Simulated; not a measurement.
# Au wire along [110], 2 atoms a period: bands by functional and under strain, part 2 of 3

What gap, if any, does the Au wire along [110], 2 atoms a period have, and how does it change with the functional and under strain?

DFT PBE, plane waves, PAW; relaxation of a wire's period (the session's first sound run).

So far. Step 2 (The relaxed wire): The cell's length comes to 2.657 Å with spin left out.

### Step 3. The perfect wire

This step: DFT PBE, plane waves, PAW; channels and complex bands of a perfect wire.

At the relaxed period the Bloch states of the perfect wire are found at each energy: those that move forward count the open channels, and those that decay describe how a disturbance dies away inside the wire itself. An energy step of 0.035 eV is under the 0.039 eV that the program asks for its thermal average at 300 K.

The input, input.yaml:

```yaml
crystal:
  lattice:
    - [8.88, 0.0, 0.0]
    - [0.0, 8.271, 0.0]
    - [0.0, 0.0, 2.6568893061]
  atoms:
    - { symbol: Au, position: [0.394451263, 0.409099949, 0.0] }
    - { symbol: Au, position: [0.605548737, 0.590873707, 0.5] }
kpoints:
  mp_grid: { grid: [1, 1, 31] }
  band_path: { path: ["Γ", Z], npoints: 50 }
scf:
  occupations: { method: fermi_dirac, width: 0.05 }
hamiltonian:
  xc: pbe
output:
  transmission:
    e_range: [-2, 2]
    de: 0.035
    kmesh: [1, 1]
    reduced_basis: true
    leads: [[0, 0]]
  dos: { e_range: [-5, 4] }
  write_potential: true
  write_density: true
  volumetric_format: npy
  elf: true
```

Run with:

```
dft run input.yaml --threads 8 --pin off --max-ram 16384MiB --backend cpu --events-out ev --progress --plain --runs-dir out
```

Numbers of over 12 decimals in the logs are rounded to 6 here.

What it wrote:

```text
[...]
Crystal: 2 atoms, lattice volume = 195.139 Å³
Basis set: ecut = 420 eV, 3847 PW (Γ)
Bands: 23, of which v1, the nominal top of the filled ones, is band 19 counted from 1 (18 counted from 0)
Symmetry: 4 space group operations
[...]
k-points: 16 of 31
[...]
SCF iter   1: F=—  HF=-26296.773066 eV  |F-HF|=—  |Δ(HF+E_count)|=         —  Δρ=1.46e-3  dr2=6.77e-3  ethr=1.77e-3  ⟨swp⟩=6.1  Hψ=1764  notcnv=0
[...]
SCF iter   7: F=-26296.773659 eV  HF=-26296.773659 eV  |F-HF|=4.54e-9  |Δ(HF+E_count)|=   8.24e-8  Δρ=2.05e-6  dr2=6.00e-9  ethr=2.63e-10  ⟨swp⟩=4.8  Hψ=1179  notcnv=0
SCF 1 converged in 7 iterations: F = -26296.773659 eV  dr2 = 6.00e-9
[...]
NSCF: frozen V_eff on 51 k-points
transmission: 4 of 24 steps passed
transmission: 8 of 24 steps passed
[...]
transmission: 24 of 24 steps passed
WARN: The output density's exchange-correlation potential varies sharply where the density is thin. Do not read a vacuum level from v_tot or v_xc, or from such a field of the output density. On a cell that repeats whose density bears no net charge and no dipole along the vacuum's axis use v_es (v_loc + v_h of the components); under efield.dipole_correction with no amplitude use v_es + v_field, which holds any externa [...]
SCF converged after 7 iterations
Free energy (F): -26296.773659 eV
[...]
Internal energy: -26296.767579 eV  (E = F + TS)
E sigma→0 (E₀):  -26296.770619 eV
Entropy (-TS):   -0.006079 eV (-3.040 meV/atom)
Fermi energy:    -1.114741 eV
[...]
--- Band table (eV; the first three rows and the last of 16) ---
  k-point 0: bands = [... 15 lower, -2.9698, -2.3793, -2.1306, -1.7771, -1.5970, 1.5203, 1.7030, 3.3444]
  k-point 1: bands = [... 15 lower, -2.9766, -2.4019, -2.1716, -1.8205, -1.5592, 1.5694, 1.7619, 3.3740]
  k-point 2: bands = [... 15 lower, -3.0005, -2.4635, -2.2871, -1.9396, -1.4544, 1.7103, 1.9285, 3.4614]
  k-point 15: bands = [... 15 lower, -2.8614, -2.2804, -2.2587, 1.7617, 2.5773, 4.3506, 5.0444, 7.0767]
--- Transmission ---
  basis      : 643 plane waves across, 4 finite elements along
  points     : 1, standing for a mesh of 1 x 1
  filling    : by the input's occupations and mesh, since the crystals that have channels conduct as metals do. If one of these is a semiconductor, that mesh has misplaced its level
  energies   : 115 from -2.000000 to 1.990000 eV about the Fermi level, 0.035000 eV apart; the leads are filled to 0.000000 eV, and channels, transmission and decay are at -0.005000 eV
  crystal 0  : Au2, at the sites [0, 0], period 2.6569 Å: whole cells are its period
    offset         : up to 0.0000 Å between an atom of the period and one for which it stands
    filled         : 32.8 meV over the level at which it is neutral
    channels       : 2.000000e0 a spin
    conductance    : 2.1099e14 S/m² at 300 K; may be off by some 0.0 % by where its bands' edges are placed, 0.0 % from the distance to neutral
```

Elapsed: 26 s, on 8 threads of Arm Neoverse V1, shared host; peak memory 1.1 GiB.

The column dr2 measures how far the density is from self-consistency, as an energy; F and HF (Harris–Foulkes) agree once it is small.

Numbers from this step:

```
energy at zero smearing                                  : -26296.7706 eV
channels at the energy nearest the Fermi level, one spin : 2
conductance of the lead as this run defines it           : 2.000 G₀
band gap                                                 : 0 eV
```

Table of open channels of the lead, one spin by energy, zero at the Fermi level:

| energy (eV) | open channels of the lead, one spin |
| --- | --- |
| -2.000 | 7 |
| -1.510 | 6 |
| -0.985 | 2 |
| -0.495 | 1 |
| -0.005 | 2 |
| 0.485 | 2 |
| 1.010 | 2 |
| 1.500 | 2 |

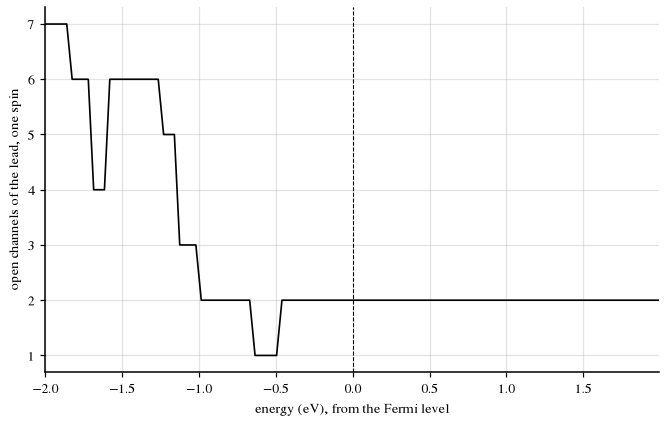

Open channels of the lead, one spin, plotted against energy.

The slowest values at each energy, most degenerate partners merged, listed up to 1.5 1/Å. Im kz of the slowest decaying states against energy, zero at the Fermi level:

| energy (eV) | decay 1 (Å⁻¹) | decay 2 (Å⁻¹) | decay 3 (Å⁻¹) | decay 4 (Å⁻¹) |
| --- | --- | --- | --- | --- |
| -2.000 | 0.231 | 0.303 | 0.764 | 1.22 |
| -1.510 | 0.250 | 0.390 | 0.500 | 1.16 |
| -0.985 | 0.0654 | 0.190 | 0.229 | 0.241 |
| -0.495 | 0.0434 | 0.142 | 0.243 | 0.361 |
| -0.005 | 0.248 | 0.306 | 0.427 | 0.464 |
| 0.485 | 0.289 | 0.332 | 0.469 | 0.544 |
| 1.010 | 0.301 | 0.332 | 0.495 | 0.617 |
| 1.500 | 0.288 | 0.307 | 0.507 | 0.675 |

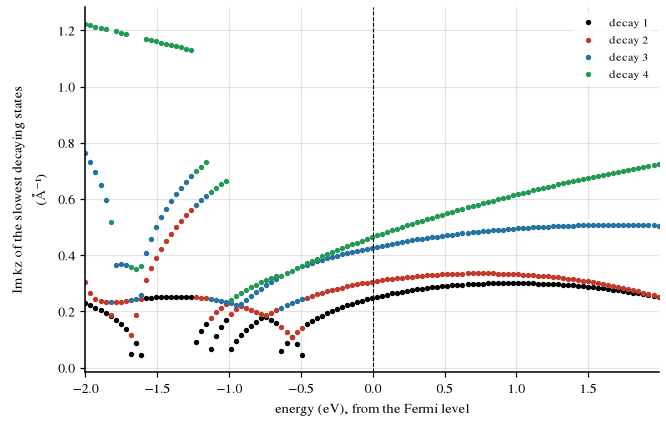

Im kz of the slowest decaying states against energy.

Electronic bands along the path, in eV, zero at the Fermi level:

| point | band 16 | band 17 | band 18 | band 19 | band 20 | band 21 | band 22 | band 23 |
| --- | --- | --- | --- | --- | --- | --- | --- | --- |
| Γ | -1.86 | -1.26 | -1.02 | -0.66 | -0.48 | 2.63 | 2.82 | 4.46 |
| Z | -1.77 | -1.15 | -1.15 | 3.31 | 3.31 | 5.79 | 5.79 | 8.36 |

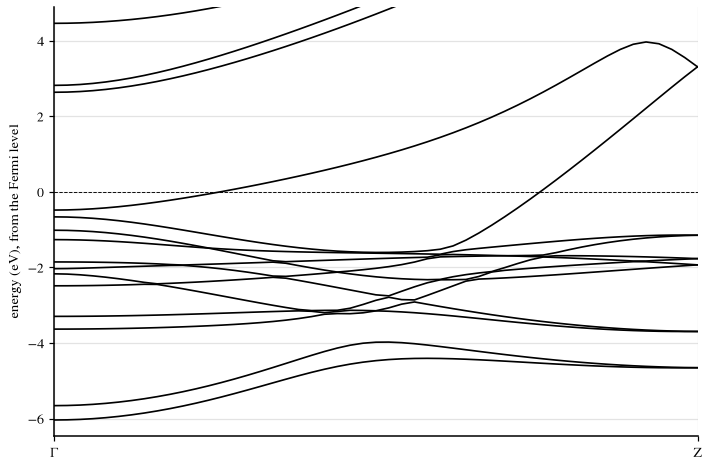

Electronic bands along the path.

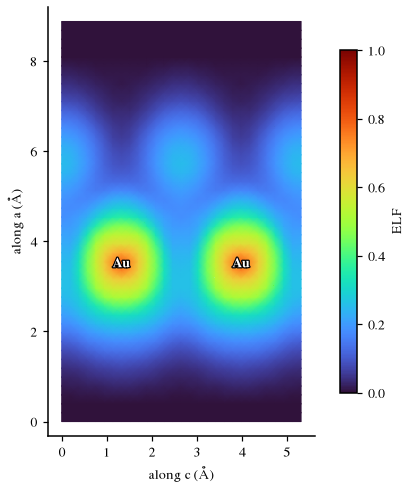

ELF in the ca plane at fractional y = 0.409, with atoms of Au within 0.2 Å of it. It is the smooth field of the valence electrons, not physical close to the nuclei. The map starts off the cell's origin, so that atoms lie inside it.

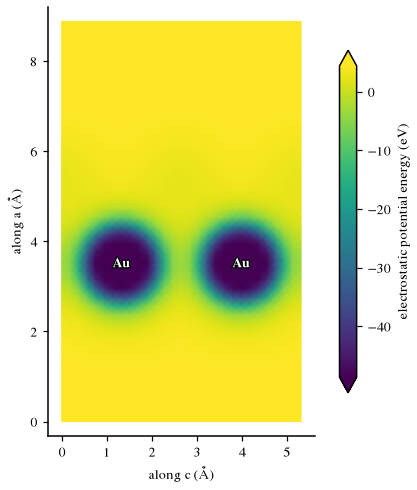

Electrostatic potential energy in the ca plane at fractional y = 0.409, with atoms of Au within 0.2 Å of it. With pseudopotentials it is smooth inside the atoms' cores, unlike the true potential. The map starts off the cell's origin, so that atoms lie inside it.

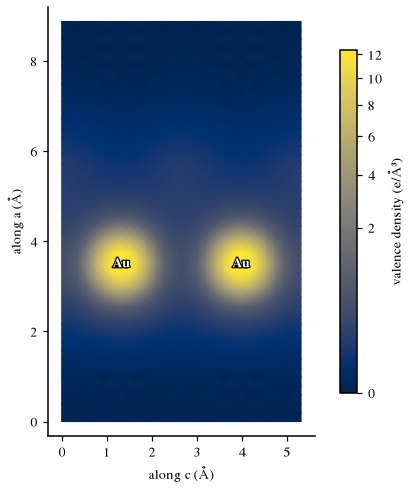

Valence density in the ca plane at fractional y = 0.409, with atoms of Au within 0.2 Å of it. It is the smooth field of the valence electrons, not physical close to the nuclei. The map starts off the cell's origin, so that atoms lie inside it. The colour scale is stretched toward low values.

By hand: the program gives 2.1099 × 10^14 S/m² over the cell's cross-section of 73.45 Å² = 7.345 × 10^-19 m², so one cell conducts 1.550 × 10^-4 S. Divided by G0 = 2e²/h = 7.748 × 10^-5 S this is 2.00 G0, a resistance of 6.45 kΩ.

At the computed energy nearest the Fermi level there are 2 channels a spin, and the thermal average gives 2.00 G₀.

### Step 4. Another level of theory, level LDA, cutoff 420 eV

This step: DFT LDA, plane waves, PAW; bands of a perfect wire at the PBE geometry.

The atoms stay at the PBE geometry and the functional changes. At fixed atoms LDA and the gradient-corrected functionals usually give like bands; this run checks that. Against the first PBE run of this kind, the mesh along the wire has 23 points against 31.

input.yaml, the sections that differ from step 3:

```yaml
kpoints:
  mp_grid: { grid: [1, 1, 23] }
  band_path: { path: ["Γ", Z], npoints: 50 }
hamiltonian:
  xc: lda
# crystal, scf: as in step 3
# output: removed
```

What it wrote:

```text
[...]
Crystal: 2 atoms, lattice volume = 195.139 Å³
Basis set: ecut = 420 eV, 3847 PW (Γ)
Bands: 23, of which v1, the nominal top of the filled ones, is band 19 counted from 1 (18 counted from 0)
Symmetry: 4 space group operations
[...]
k-points: 12 of 23
[...]
SCF iter   1: F=—  HF=-25726.925389 eV  |F-HF|=—  |Δ(HF+E_count)|=         —  Δρ=3.24e-3  dr2=1.94e-2  ethr=1.77e-3  ⟨swp⟩=6.1  Hψ=1333  notcnv=0
[...]
SCF iter   7: F=-25726.921230 eV  HF=-25726.921230 eV  |F-HF|=1.59e-8  |Δ(HF+E_count)|=   4.36e-8  Δρ=2.95e-6  dr2=1.48e-8  ethr=2.63e-10  ⟨swp⟩=5.6  Hψ=905  notcnv=0
SCF 1 converged in 7 iterations: F = -25726.921230 eV  dr2 = 1.48e-8
[...]
SCF converged after 7 iterations
Free energy (F): -25726.921230 eV
[...]
Internal energy: -25726.914496 eV  (E = F + TS)
E sigma→0 (E₀):  -25726.917863 eV
Entropy (-TS):   -0.006733 eV (-3.367 meV/atom)
Fermi energy:    -1.502924 eV
[...]
--- Band table (eV; the first three rows and the last of 12) ---
  k-point 0: bands = [... 15 lower, -3.2920, -2.7054, -2.4545, -2.1151, -1.9972, 1.1458, 1.3805, 3.1194]
  k-point 1: bands = [... 15 lower, -3.3052, -2.7459, -2.5293, -2.1939, -1.9285, 1.2360, 1.4902, 3.1749]
  k-point 2: bands = [... 15 lower, -3.3571, -2.8462, -2.7299, -2.3954, -1.7492, 1.4861, 1.7882, 3.3361]
  k-point 11: bands = [... 15 lower, -3.1801, -2.6468, -2.6177, 1.1809, 2.2612, 3.8398, 4.7639, 6.6652]
```

It took 1.4 s on 8 threads; peak memory 0.47 GiB.

Numbers from this step:

* energy at zero smearing: -25726.9179 eV

Electronic bands along the path, in eV, zero at the Fermi level:

| point | band 16 | band 17 | band 18 | band 19 | band 20 | band 21 | band 22 | band 23 |
| --- | --- | --- | --- | --- | --- | --- | --- | --- |
| Γ | -1.79 | -1.20 | -0.95 | -0.61 | -0.49 | 2.65 | 2.88 | 4.62 |
| Z | -1.70 | -1.12 | -1.12 | 3.27 | 3.27 | 5.75 | 5.75 | 8.42 |

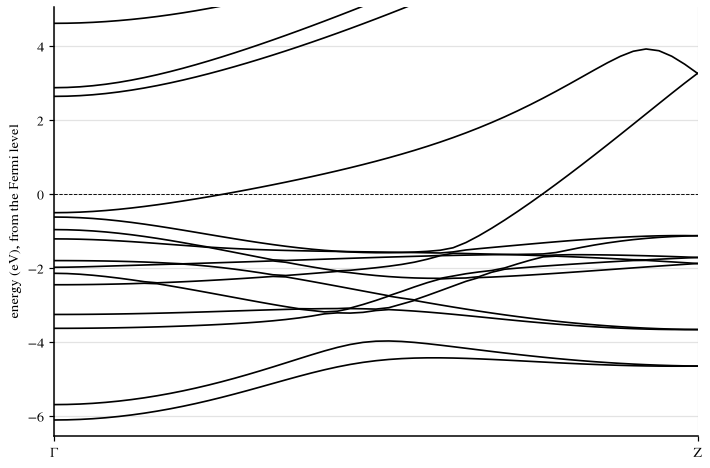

Electronic bands along the path.

Bands cross the Fermi level, as under PBE at the relaxed period.

### Step 5. Another level of theory, level PBEsol, cutoff 420 eV

This step: DFT PBEsol, plane waves, PAW; bands of a perfect wire at the PBE geometry.

The atoms stay at the PBE geometry and the functional changes. At fixed atoms LDA and the gradient-corrected functionals usually give like bands; this run checks that. Against the first PBE run of this kind, the mesh along the wire has 23 points against 31.

Changes to input.yaml since step 4:

```diff
@@ -14,2 +14,2 @@
 hamiltonian:
-  xc: lda
+  xc: pbesol
```

What it wrote:

```text
[...]
Crystal: 2 atoms, lattice volume = 195.139 Å³
Basis set: ecut = 420 eV, 3847 PW (Γ)
Bands: 23, of which v1, the nominal top of the filled ones, is band 19 counted from 1 (18 counted from 0)
Symmetry: 4 space group operations
[...]
k-points: 12 of 23
[...]
Fermi energy:    -1.219198 eV
[...]
--- Band table (eV; the first three rows and the last of 12) ---
  k-point 0: bands = [... 15 lower, -3.0595, -2.4706, -2.2204, -1.8719, -1.7118, 1.4419, 1.6401, 3.3659]
  k-point 1: bands = [... 15 lower, -3.0726, -2.5112, -2.2947, -1.9501, -1.6436, 1.5317, 1.7484, 3.4209]
  k-point 2: bands = [... 15 lower, -3.1238, -2.6119, -2.4944, -2.1503, -1.4653, 1.7812, 2.0429, 3.5805]
  k-point 11: bands = [... 15 lower, -2.9473, -2.3971, -2.3665, 1.4504, 2.5247, 4.1523, 5.0670, 6.9624]
[key lines of the parts left out:]
SCF converged after 7 iterations
Free energy (F): -26011.645867 eV
```

It took 1.4 s on 8 threads; peak memory 0.48 GiB.

Bands cross the Fermi level, as under PBE at the relaxed period.

### Step 6. Another level of theory, level r2SCAN, cutoff 500 eV

This step: DFT r2SCAN, plane waves, PAW; bands of a perfect wire at the PBE geometry.

The atoms stay at the PBE geometry and the functional changes. r2SCAN also reads the kinetic-energy density; it often gives larger moments and wider gaps than PBE, at a higher cost. Against the first PBE run of this kind, the cutoff is 500 eV against 420 and the mesh along the wire has 23 points against 31.

Changes to input.yaml since step 5:

```diff
@@ -14,2 +14,2 @@
 hamiltonian:
-  xc: pbesol
+  xc: r2scan
```

What it wrote:

```text
[...]
Crystal: 2 atoms, lattice volume = 195.139 Å³
Basis set: ecut = 500 eV, 4939 PW (Γ), exchange–correlation on 288×256×80 points (64 copies of the dense FFT grid, shifted against one another)
Bands: 23, of which v1, the nominal top of the filled ones, is band 19 counted from 1 (18 counted from 0)
Symmetry: 4 space group operations
[...]
k-points: 12 of 23
[...]
Fermi energy:    -1.165017 eV
[...]
--- Band table (eV; the first three rows and the last of 12) ---
  k-point 0: bands = [... 15 lower, -3.2540, -2.6492, -2.3950, -2.0032, -1.6703, 1.6299, 1.8738, 3.5800]
  k-point 1: bands = [... 15 lower, -3.2669, -2.6902, -2.4684, -2.0797, -1.6019, 1.7189, 1.9811, 3.6353]
  k-point 2: bands = [... 15 lower, -3.3175, -2.7926, -2.6669, -2.2768, -1.4203, 1.9680, 2.2749, 3.7962]
  k-point 11: bands = [... 15 lower, -3.1422, -2.5053, -2.4734, 1.6916, 2.8348, 4.4438, 5.4173, 7.2804]
[key lines of the parts left out:]
SCF converged after 7 iterations
Free energy (F): -26324.712067 eV
```

Run time: 3.1 s. Hardware: 8 threads; peak memory 0.88 GiB.

The electronic bands at the labelled points (eV, zero at the Fermi level):

| point | band 16 | band 17 | band 18 | band 19 | band 20 | band 21 | band 22 | band 23 |
| --- | --- | --- | --- | --- | --- | --- | --- | --- |
| Γ | -2.09 | -1.48 | -1.23 | -0.84 | -0.51 | 2.79 | 3.04 | 4.75 |
| Z | -2.00 | -1.31 | -1.31 | 3.47 | 3.47 | 6.05 | 6.05 | 8.70 |

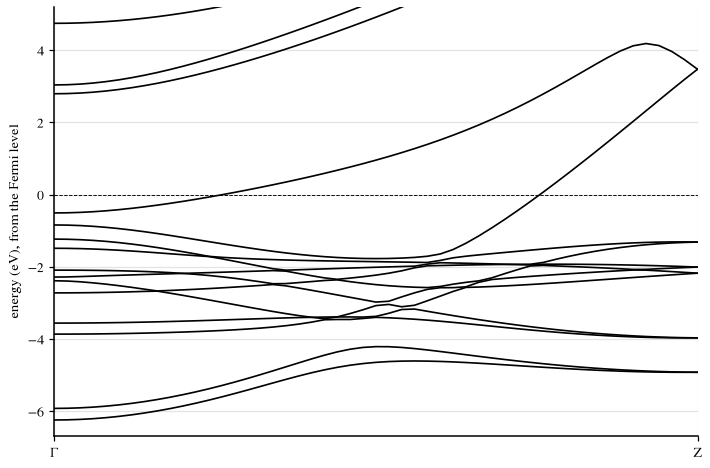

Electronic bands along the path.

Bands cross the Fermi level, as under PBE at the relaxed period.

### Step 7. Two-component spinors

This step: DFT PBE, plane waves, fully relativistic PAW; bands of a perfect wire with spin-orbit coupling.

Spin-orbit coupling mixes the spins and splits bands that cross or touch without it, so it can open or close channels. Fully relativistic datasets take the place of the scalar ones. Against the first PBE run of this kind, the mesh along the wire has 19 points against 31.

input.yaml, the sections that differ from step 6:

```yaml
kpoints:
  mp_grid: { grid: [1, 1, 19] }
  band_path: { path: ["Γ", Z], npoints: 50 }
hamiltonian:
  xc: pbe
  pseudopotentials: { kind: paw_fr }
magnetization:
  noncollinear: true
  spin_orbit: true
# crystal, scf: as in step 6
```

What it wrote:

```text
[...]
non-collinear run that drives no moment, with spin-orbit: no starting moment large enough to seed its density (crystal.atoms[].spin), no starting occupations that ask for one, no magnetisation constraint and no magnetic field, so the semilocal B_xc is pinned to zero
Crystal: 2 atoms, lattice volume = 195.139 Å³
Basis set: ecut = 420 eV, 3847 PW (Γ)
Bands: 46, of which v1, the nominal top of the filled ones, is band 38 counted from 1 (37 counted from 0)
Symmetry: 4 space group operations + 4 with time reversal
[...]
k-points: 10 of 19
Projection manifold: j_resolved (fully-relativistic pseudo-atomic orbitals)
[...]
SCF iter   1: F=—  HF=-26371.990612 eV  |F-HF|=—  |Δ(HF+E_count)|=         —  Δρ=2.54e-2  dr2=1.35e0  dr2_m=0.00e0 (ungated)  ethr=3.10e-3  |M|=0.00e0 ∫|m|=0.00e0 μB  |m|>n=0.0e0 m-floor=0.0e0 τ_xc=0.0e0  β_m=1.00  ⟨swp⟩=9.3  Hψ=1149  notcnv=0  defer=8
[...]
spin=Noncollinear: LDOS preconditioning applied to the charge; magnetization (m_x, m_y, m_z) channels mix plain (no charge-response kernel on spin).
SCF iter   2: F=—  HF=-26372.062821 eV  |F-HF|=—  |Δ(HF+E_count)|=   7.22e-2  Δρ=2.37e-2  dr2=1.47e0  dr2_m=0.00e0 (ungated)  ethr=3.10e-3  |M|=0.00e0 ∫|m|=0.00e0 μB  |m|>n=0.0e0 m-floor=0.0e0 τ_xc=0.0e0  β_m=0.68  ⟨swp⟩=2.9  Hψ=576  notcnv=0  defer=22
[...]
SCF iter   9: F=-26371.628943 eV  HF=-26371.628943 eV  |F-HF|=1.54e-9  |Δ(HF+E_count)|=   1.49e-8  Δρ=2.22e-6  dr2=1.36e-8  dr2_m=0.00e0 (ungated)  ethr=2.63e-10  |M|=0.00e0 ∫|m|=0.00e0 μB  |m|>n=0.0e0 m-floor=0.0e0 τ_xc=0.0e0  ⟨swp⟩=11.0  Hψ=767  notcnv=0
SCF 1 converged in 9 iterations: F = -26371.628943 eV  dr2 = 1.36e-8
[...]
SCF converged after 9 iterations
Magnetization: |M| = 0.0000 μB,  M = (+0.0000, +0.0000, +0.0000) μB
Absolute magnetization: 0.0000 μB (∫|m|)
  site 0: m = (+0.0000, +0.0000, +0.0000) μB, |m| = 0.0000 μB  (R = 1.10 Å)
  site 1: m = (+0.0000, +0.0000, +0.0000) μB, |m| = 0.0000 μB  (R = 1.10 Å)
Free energy (F): -26371.628943 eV
[...]
Internal energy: -26371.616567 eV  (E = F + TS)
E sigma→0 (E₀):  -26371.622755 eV
Entropy (-TS):   -0.012376 eV (-6.188 meV/atom)
Fermi energy:    -1.185252 eV
[...]
--- Band table (eV; the first three rows and the last of 10) ---
  k-point 0: bands = [... 34 lower, -1.8380, -1.8380, -1.7398, -1.7398, -1.3440, -1.3440, 1.4935, 1.4935, ... 4 higher]
  k-point 1: bands = [... 34 lower, -1.9419, -1.9419, -1.7510, -1.7510, -1.3513, -1.3513, 1.6234, 1.6234, ... 4 higher]
  k-point 2: bands = [... 34 lower, -2.1766, -2.1766, -1.9243, -1.9243, -1.2091, -1.2091, 1.9747, 1.9747, ... 4 higher]
  k-point 9: bands = [... 34 lower, -2.1032, -2.1032, 1.4016, 1.4016, 2.5890, 2.5890, 4.2078, 4.2078, ... 4 higher]
```

It took 11 s on 8 threads; peak memory 1.2 GiB.

Numbers from this step:

```yaml
energy_at_zero_smearing: -26371.6228 eV
```

The electronic bands at the labelled points (eV, zero at the Fermi level):

| point | band 33 | band 34 | band 35 | band 36 | band 37 | band 38 | band 39 | band 40 |
| --- | --- | --- | --- | --- | --- | --- | --- | --- |
| Γ | -1.26 | -1.26 | -0.65 | -0.65 | -0.55 | -0.55 | -0.16 | -0.16 |
| Z | -0.92 | -0.92 | -0.92 | -0.92 | 3.26 | 3.26 | 3.26 | 3.26 |

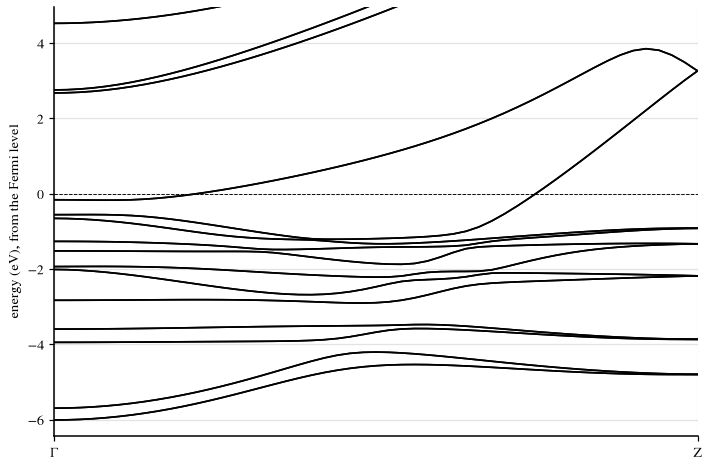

Electronic bands along the path.

Bands cross the Fermi level, as under PBE at the relaxed period, with no moment.

(Part 2 of 3 ends here.)

[Logs are printed without paths, hosts, clocks, repeated set-up lines and the standing remarks that a program may print on its own settings, such as how far it seeks lower states.]

[Hosts, paths, dates, database ids (printed as entryN), source tags and the programs' standing remarks are cut or masked in the printed files.]
